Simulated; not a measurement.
# NiSi₂/CaF₂/NiSi₂, plane by plane

A film of CaF₂ between NiSi₂ on both sides, with empty space beyond the electrodes. The atoms were relaxed with PBE.

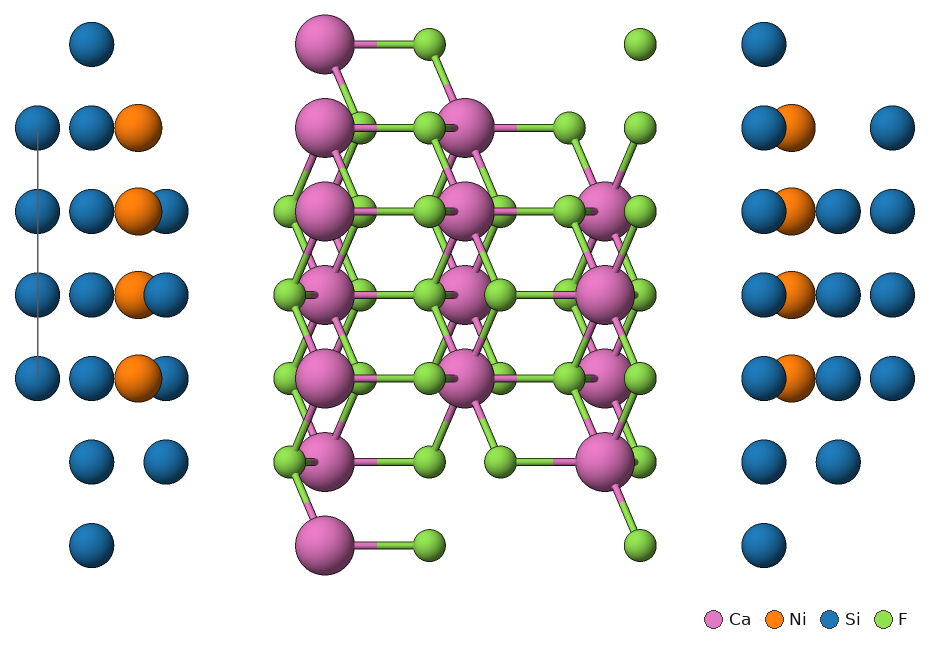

CaF₂ has the fluorite structure here. Left to right the picture shows four planes of NiSi₂, nine planes that each hold Ca or F, and four planes of NiSi₂. From its first to its last plane the CaF₂ film measures 8.06 Å. On both sides the electrode's nearest plane stands 2.84 Å away. To share one net in the plane, the materials are stretched (+) or compressed (−) along the interface: CaF₂ by −1.4 %.

| plane | atoms | distance to the next (Å) |
| --- | --- | --- |
| 1 | 1 Si | 1.25 |
| 2 | 1 Si | 1.07 |
| 3 | 1 Ni | 0.64 |
| 4 | 1 Si | 2.84 |
| 5 | 1 F | 0.81 |
| 6 | 1 Ca | 0.82 |
| 7 | 1 F | 1.58 |
| 8 | 1 F | 0.82 |
| 9 | 1 Ca | 0.82 |
| 10 | 1 F | 1.58 |
| 11 | 1 F | 0.82 |
| 12 | 1 Ca | 0.81 |
| 13 | 1 F | 2.84 |
| 14 | 1 Si | 0.64 |
| 15 | 1 Ni | 1.07 |
| 16 | 1 Si | 1.25 |
| 17 | 1 Si |  |

Cost of the run (relaxation of atoms, PBE, Ca3Si6Ni2F6, 17 atoms, k-mesh 8×8×1, cutoff 420 eV): 53 s of wall time on 8 threads of Arm Neoverse V2, shared host.
